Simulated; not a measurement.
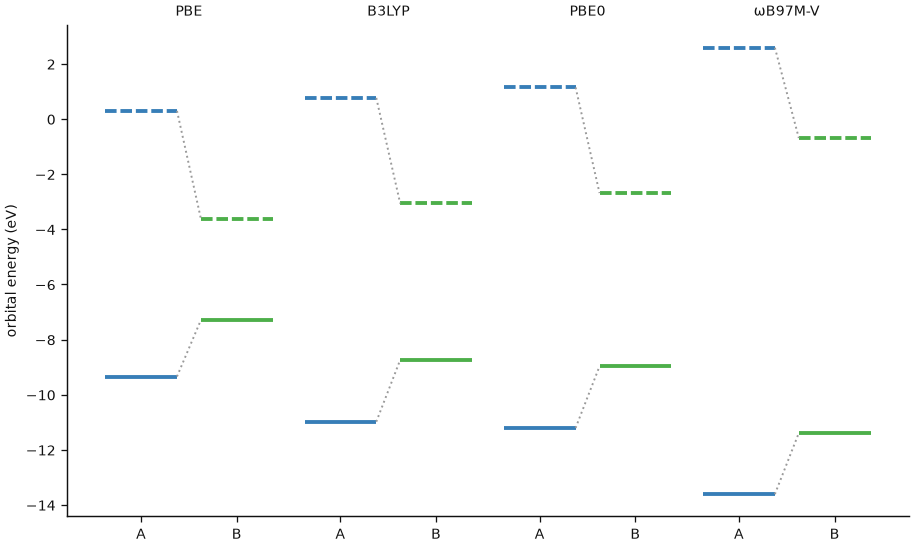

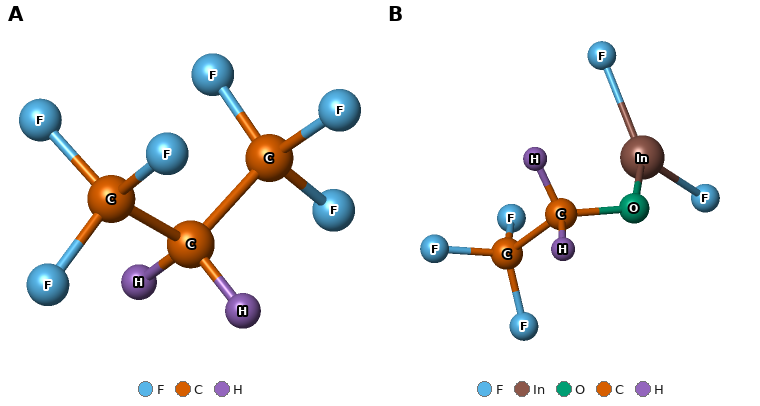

One change: A, C₃H₂F₆ (SMILES FC(F)(F)CC(F)(F)F), becomes B, C₂H₂F₅InO (SMILES [F][In]([F])[O]CC(F)(F)F). CF₃ (bound through C) on C is replaced by InOF₂ (bound through O). HOMO (solid) and LUMO (dashed) computed in def2-TZVPP at PBE0-D4/def2-TZVP geometries, both minima by their frequencies, gas phase. Empty levels above zero depend strongly on the basis.

What does the change do to HOMO and LUMO?

Answer. PBE: the HOMO rises by 2.05 eV, the LUMO falls by 3.91 eV, and the separation goes from 9.63 to 3.67 eV. B3LYP: the HOMO rises by 2.24 eV, the LUMO falls by 3.83 eV, and the separation goes from 11.75 to 5.67 eV. PBE0: the HOMO rises by 2.24 eV, the LUMO falls by 3.83 eV, and the separation goes from 12.35 to 6.29 eV. ωB97M-V: the HOMO rises by 2.22 eV, the LUMO falls by 3.28 eV, and the separation goes from 16.19 to 10.70 eV.

Do the functionals agree on the effect?

Answer. They agree on the direction for both levels; the HOMO shift lies between 2.05 and 2.24 eV and the LUMO shift between −3.91 and −3.28 eV, while the separations themselves differ by up to 7.0 eV between functionals.

Known limits of this run: core potentials past krypton; spin-orbit coupling is left out, and with In it can shift these values; one conformer of each flexible molecule.
